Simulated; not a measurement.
**C2H10O2Si2: nudged elastic band (part 2 of 2)**

The same run, continued: C2H10O2Si2, SMILES OCOC[SiH2][SiH3]; RKS B3LYP/6-31G*. It belongs to a series of runs on one base structure; here: band between the two ends.

Geometry of the input (Å):
```
O  0.2654  -2.9945  -1.1518
C  1.3834  -2.1840  -0.8865
O  1.1013  -0.8062  -0.9264
C  0.2171  -0.3685  0.1119
Si -0.1237  1.4875  -0.1684
Si -1.5418  2.3586  1.4975
H  -0.0266  -2.7924  -2.0560
H  1.7301  -2.4884  0.1102
H  2.1829  -2.3288  -1.6242
H  0.6780  -0.5356  1.1000
H  -0.7167  -0.9470  0.0915
H  1.1668  2.2310  -0.1625
H  -0.7550  1.6704  -1.5055
H  -0.9446  2.1931  2.8530
H  -1.7758  3.8121  1.2695
H  -2.8636  1.6702  1.4918
```

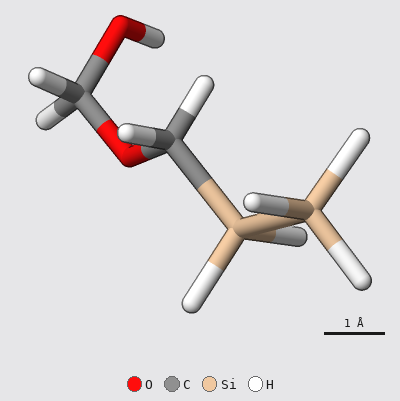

Figure 1. The input geometry (stick view, seen at a tilt).

```
Total energy: -22085.57684922 eV, -811.6299790672 hartree
Atom 0 at     0.933649    -3.118226    -0.471120 Å, force     0.001259     0.003779    -0.001568 eV/Å
Atom 1 at     1.476438    -1.915857    -0.958369 Å, force     0.012280    -0.018954     0.002693 eV/Å
Atom 2 at     0.503942    -0.968458    -1.321150 Å, force    -0.018218     0.006142     0.017719 eV/Å
Atom 3 at    -0.290172    -0.476357    -0.223647 Å, force     0.019194    -0.006506    -0.027412 eV/Å
Atom 4 at    -0.121474     1.427423    -0.157188 Å, force    -0.002605    -0.001395     0.006275 eV/Å
Atom 5 at    -1.423514     2.364067     1.568653 Å, force     0.000518    -0.001975    -0.001179 eV/Å
Atom 6 at     0.390972    -3.497069    -1.182202 Å, force     0.001434     0.001527    -0.003959 eV/Å
Atom 7 at     2.121025    -1.546763    -0.149470 Å, force    -0.005777     0.003682    -0.001959 eV/Å
Atom 8 at     2.070685    -2.066814    -1.868509 Å, force    -0.000528     0.004303    -0.002057 eV/Å
Atom 9 at     0.026209    -0.936632     0.720782 Å, force    -0.001857    -0.001849     0.008169 eV/Å
Atom 10 at    -1.334046    -0.777308    -0.379961 Å, force    -0.005541     0.002853     0.002698 eV/Å
Atom 11 at     1.314046     1.768106     0.056365 Å, force     0.000159     0.002951     0.000202 eV/Å
Atom 12 at    -0.537019     2.000464    -1.467576 Å, force     0.000479    -0.001460     0.000209 eV/Å
Atom 13 at    -1.017739     1.819016     2.895354 Å, force    -0.001126     0.003110     0.001227 eV/Å
Atom 14 at    -1.266891     3.844717     1.609492 Å, force     0.001087     0.002397    -0.001616 eV/Å
Atom 15 at    -2.868910     2.057092     1.372745 Å, force    -0.000758     0.001395     0.000558 eV/Å
Dipole moment:    -0.039817    -0.135087    -0.089824 e Å
this run last wrote the band of iteration 8 to [file]
```

The last band as extended XYZ (Å, eV, eV/Å)
```
16
Properties=species:S:1:pos:R:3:forces:R:3 image=0 energy=-22085.64170
O     0.2654   -2.9945   -1.1518   -0.0007   0.0027  -0.0048
C     1.3834   -2.1840   -0.8865    0.0012  -0.0083  -0.0025
O     1.1013   -0.8062   -0.9264   -0.0022   0.0023   0.0052
C     0.2171   -0.3685    0.1119    0.0036   0.0005  -0.0042
Si   -0.1237    1.4875   -0.1684    0.0009   0.0010   0.0014
Si   -1.5418    2.3586    1.4975    0.0006   0.0001  -0.0046
H    -0.0266   -2.7924   -2.0560    0.0007  -0.0009   0.0040
H     1.7301   -2.4884    0.1102   -0.0004   0.0010  -0.0002
H     2.1829   -2.3288   -1.6242    0.0000   0.0012   0.0010
H     0.6780   -0.5356    1.1000   -0.0017  -0.0006   0.0008
H    -0.7167   -0.9470    0.0915    0.0003   0.0013   0.0015
H     1.1668    2.2310   -0.1625   -0.0001   0.0004  -0.0010
H    -0.7550    1.6704   -1.5055   -0.0008   0.0008   0.0013
H    -0.9446    2.1931    2.8530   -0.0003   0.0006  -0.0015
H    -1.7758    3.8121    1.2695   -0.0009  -0.0030   0.0016
H    -2.8636    1.6702    1.4918   -0.0002   0.0010   0.0021
16
Properties=species:S:1:pos:R:3:forces:R:3 image=1 energy=-22085.63669
O     0.3657   -3.0797   -1.0018    0.0002   0.0046  -0.0043
C     1.4138   -2.1484   -0.8981   -0.0026  -0.0137  -0.0017
O     0.9971   -0.8105   -1.0194   -0.0023   0.0076   0.0062
C     0.1337   -0.3743    0.0364    0.0125  -0.0034   0.0006
Si   -0.1264    1.5043   -0.1715   -0.0015   0.0008  -0.0033
Si   -1.5335    2.3618    1.5108   -0.0018   0.0018   0.0010
H    -0.0054   -2.9977   -1.8954   -0.0046   0.0055  -0.0061
H     1.8648   -2.3316    0.0865   -0.0025  -0.0044   0.0036
H     2.1646   -2.2811   -1.6875    0.0019   0.0013   0.0019
H     0.5932   -0.5866    1.0165    0.0044   0.0015   0.0040
H    -0.8194   -0.9203    0.0101    0.0019   0.0002   0.0042
H     1.1962    2.1862   -0.1053   -0.0015   0.0024  -0.0020
H    -0.7198    1.7786   -1.5100   -0.0036  -0.0021   0.0004
H    -0.9853    2.0701    2.8658    0.0011   0.0007  -0.0002
H    -1.6643    3.8393    1.3748   -0.0016  -0.0003  -0.0022
H    -2.8978    1.7673    1.4323   -0.0001  -0.0024  -0.0022
16
Properties=species:S:1:pos:R:3:forces:R:3 image=2 energy=-22085.62326
O     0.4919   -3.1367   -0.8562   -0.0057   0.0000  -0.0054
C     1.4406   -2.1017   -0.9149    0.0000  -0.0184  -0.0036
O     0.8806   -0.8263   -1.1066    0.0023   0.0071   0.0085
C     0.0358   -0.3914   -0.0344    0.0169  -0.0024  -0.0010
Si   -0.1320    1.5047   -0.1714   -0.0016   0.0028   0.0031
Si   -1.5183    2.3673    1.5256   -0.0036   0.0006  -0.0023
H     0.0525   -3.1777   -1.7212   -0.0057   0.0101  -0.0118
H     1.9799   -2.1529    0.0407   -0.0039  -0.0081   0.0051
H     2.1417   -2.2280   -1.7500    0.0018   0.0004   0.0022
H     0.4854   -0.6543    0.9372    0.0095   0.0045   0.0069
H    -0.9388   -0.8974   -0.0747    0.0055  -0.0004   0.0078
H     1.2239    2.1104   -0.0523   -0.0022   0.0040  -0.0055
H    -0.6821    1.8658   -1.5076   -0.0066  -0.0036   0.0017
H    -1.0155    1.9789    2.8740    0.0041   0.0013  -0.0013
H    -1.5544    3.8550    1.4584   -0.0076   0.0000  -0.0005
H    -2.9141    1.8615    1.3976   -0.0030   0.0020  -0.0039
16
Properties=species:S:1:pos:R:3:forces:R:3 image=3 energy=-22085.60357
O     0.6335   -3.1630   -0.7204   -0.0116  -0.0043  -0.0079
C     1.4605   -2.0467   -0.9301    0.0068  -0.0130  -0.0080
O     0.7571   -0.8568   -1.1870    0.0059   0.0038   0.0114
C    -0.0728   -0.4153   -0.1032    0.0206   0.0010  -0.0011
Si   -0.1338    1.4922   -0.1691   -0.0068  -0.0016   0.0054
Si   -1.4946    2.3707    1.5408    0.0021   0.0029  -0.0052
H     0.1453   -3.3224   -1.5445   -0.0059   0.0088  -0.0115
H     2.0597   -1.9587   -0.0136   -0.0055  -0.0116   0.0046
H     2.1197   -2.1740   -1.7984    0.0008  -0.0004   0.0027
H     0.3498   -0.7375    0.8610    0.0121   0.0076   0.0076
H    -1.0718   -0.8673   -0.1712    0.0040  -0.0027   0.0079
H     1.2543    2.0089   -0.0072   -0.0027   0.0076  -0.0037
H    -0.6372    1.9357   -1.4987   -0.0076  -0.0046  -0.0004
H    -1.0270    1.9097    2.8792    0.0000   0.0034  -0.0012
H    -1.4526    3.8597    1.5250   -0.0099  -0.0007   0.0018
H    -2.9130    1.9422    1.3815   -0.0021   0.0039  -0.0025
16
Properties=species:S:1:pos:R:3:forces:R:3 image=4 energy=-22085.58436
O     0.7790   -3.1566   -0.5947   -0.0065  -0.0023  -0.0026
C     1.4711   -1.9847   -0.9449    0.0064  -0.0138  -0.0047
O     0.6309   -0.9030   -1.2607   -0.0011   0.0029   0.0129
C    -0.1845   -0.4428   -0.1693    0.0263   0.0005  -0.0079
Si   -0.1266    1.4672   -0.1623   -0.0029   0.0004   0.0086
Si   -1.4608    2.3693    1.5570   -0.0019   0.0013  -0.0065
H     0.2566   -3.4272   -1.3674   -0.0039   0.0063  -0.0135
H     2.1033   -1.7572   -0.0761   -0.0033  -0.0077   0.0026
H     2.0963   -2.1205   -1.8367    0.0010   0.0002   0.0005
H     0.1899   -0.8349    0.7866    0.0066   0.0038   0.0069
H    -1.2086   -0.8232   -0.2808   -0.0040  -0.0028   0.0079
H     1.2889    1.8892    0.0360   -0.0011   0.0065  -0.0017
H    -0.5780    1.9857   -1.4832   -0.0087  -0.0022  -0.0013
H    -1.0206    1.8638    2.8885   -0.0012   0.0017  -0.0005
H    -1.3667    3.8557    1.5739   -0.0034   0.0022  -0.0015
H    -2.8928    1.9967    1.3785   -0.0025   0.0031   0.0007
16
Properties=species:S:1:pos:R:3:forces:R:3 image=5 energy=-22085.57655
O     0.9336   -3.1182   -0.4711    0.0013   0.0038  -0.0016
C     1.4764   -1.9159   -0.9584    0.0123  -0.0190   0.0027
O     0.5039   -0.9685   -1.3212   -0.0182   0.0061   0.0177
C    -0.2902   -0.4764   -0.2236    0.0192  -0.0065  -0.0274
Si   -0.1215    1.4274   -0.1572   -0.0026  -0.0014   0.0063
Si   -1.4235    2.3641    1.5687    0.0005  -0.0020  -0.0012
H     0.3910   -3.4971   -1.1822    0.0014   0.0015  -0.0040
H     2.1210   -1.5468   -0.1495   -0.0058   0.0037  -0.0020
H     2.0707   -2.0668   -1.8685   -0.0005   0.0043  -0.0021
H     0.0262   -0.9366    0.7208   -0.0019  -0.0018   0.0082
H    -1.3340   -0.7773   -0.3800   -0.0055   0.0029   0.0027
H     1.3140    1.7681    0.0564    0.0002   0.0030   0.0002
H    -0.5370    2.0005   -1.4676    0.0005  -0.0015   0.0002
H    -1.0177    1.8190    2.8954   -0.0011   0.0031   0.0012
H    -1.2669    3.8447    1.6095    0.0011   0.0024  -0.0016
H    -2.8689    2.0571    1.3727   -0.0008   0.0014   0.0006
16
Properties=species:S:1:pos:R:3:forces:R:3 image=6 energy=-22085.58252
O     1.0615   -3.0549   -0.3624    0.0046   0.0104  -0.0002
C     1.4731   -1.8519   -0.9653    0.0085  -0.0168   0.0041
O     0.3998   -1.0367   -1.3640   -0.0148   0.0024   0.0073
C    -0.3805   -0.5068   -0.2733    0.0176  -0.0090  -0.0204
Si   -0.1145    1.3851   -0.1568   -0.0026   0.0000   0.0088
Si   -1.3850    2.3485    1.5782    0.0001   0.0003  -0.0068
H     0.5183   -3.5278   -1.0147    0.0083  -0.0017   0.0045
H     2.1068   -1.3601   -0.2156   -0.0047   0.0115  -0.0054
H     2.0482   -2.0243   -1.8838   -0.0025   0.0051  -0.0009
H    -0.1305   -1.0197    0.6634   -0.0116  -0.0044   0.0027
H    -1.4345   -0.7310   -0.4779   -0.0124   0.0062  -0.0015
H     1.3336    1.6610    0.0674    0.0028  -0.0080   0.0017
H    -0.4969    2.0026   -1.4572    0.0015   0.0007   0.0015
H    -0.9939    1.7883    2.9027    0.0008   0.0017   0.0015
H    -1.1899    3.8246    1.6227    0.0024   0.0001   0.0012
H    -2.8383    2.0807    1.3809    0.0021   0.0014   0.0020
16
Properties=species:S:1:pos:R:3:forces:R:3 image=7 energy=-22085.59385
O     1.1768   -2.9625   -0.2508    0.0027   0.0142  -0.0029
C     1.4647   -1.7873   -0.9700    0.0085  -0.0157   0.0083
O     0.3115   -1.1053   -1.3965   -0.0121   0.0030   0.0033
C    -0.4666   -0.5389   -0.3233    0.0113  -0.0086  -0.0196
Si   -0.1144    1.3375   -0.1622   -0.0033   0.0012   0.0066
Si   -1.3459    2.3270    1.5856    0.0006  -0.0018  -0.0057
H     0.6566   -3.5338   -0.8399    0.0071  -0.0044   0.0078
H     2.0759   -1.1792   -0.2908   -0.0041   0.0104  -0.0042
H     2.0241   -1.9933   -1.8911   -0.0026   0.0051  -0.0024
H    -0.2839   -1.0866    0.6092   -0.0107  -0.0033   0.0025
H    -1.5211   -0.6960   -0.5784   -0.0074   0.0055  -0.0014
H     1.3434    1.5490    0.0704    0.0020  -0.0085   0.0009
H    -0.4643    1.9974   -1.4511    0.0030   0.0003   0.0012
H    -0.9742    1.7413    2.9045    0.0021   0.0010   0.0008
H    -1.0973    3.7946    1.6415    0.0020   0.0000   0.0031
H    -2.8080    2.1136    1.3873    0.0011   0.0015   0.0017
16
Properties=species:S:1:pos:R:3:forces:R:3 image=8 energy=-22085.59912
O     1.2712   -2.8429   -0.1272    0.0015   0.0011  -0.0029
C     1.4565   -1.7317   -0.9708    0.0009  -0.0024   0.0112
O     0.2480   -1.1694   -1.4210   -0.0055   0.0046  -0.0039
C    -0.5391   -0.5644   -0.3780    0.0005  -0.0045   0.0028
Si   -0.1277    1.2994   -0.1857    0.0014  -0.0007  -0.0014
Si   -1.3093    2.2943    1.5920   -0.0026   0.0012   0.0024
H     0.7886   -3.5123   -0.6397   -0.0008  -0.0019   0.0006
H     2.0451   -1.0193   -0.3794    0.0016   0.0013  -0.0012
H     1.9994   -1.9941   -1.8871    0.0012  -0.0003  -0.0035
H    -0.4179   -1.1220    0.5592   -0.0009   0.0019  -0.0028
H    -1.5868   -0.6746   -0.6801    0.0007   0.0012   0.0001
H     1.3364    1.4637    0.0451    0.0009  -0.0006   0.0011
H    -0.4582    1.9951   -1.4610   -0.0006   0.0007   0.0001
H    -0.9702    1.6420    2.8885   -0.0005   0.0021  -0.0025
H    -0.9777    3.7426    1.7005   -0.0006  -0.0035  -0.0013
H    -2.7809    2.1709    1.3889    0.0029  -0.0003   0.0011
```

Key numbers

```json
{"quantity": "outcome", "value": "converged"}
{"quantity": "highest image above the start", "value": "0.065 eV"}
{"quantity": "highest image above the end", "value": "0.023 eV"}
{"quantity": "wall time", "value": "4.5 min (CPU time 8.8 min)"}
{"quantity": "peak memory", "value": "0.32 GiB"}
```

Notes

Whether the highest image is a saddle point, and of what order, was not checked.

Hardware used: 2 threads of Arm Neoverse V2. The host was shared with other jobs. The program was a development build.
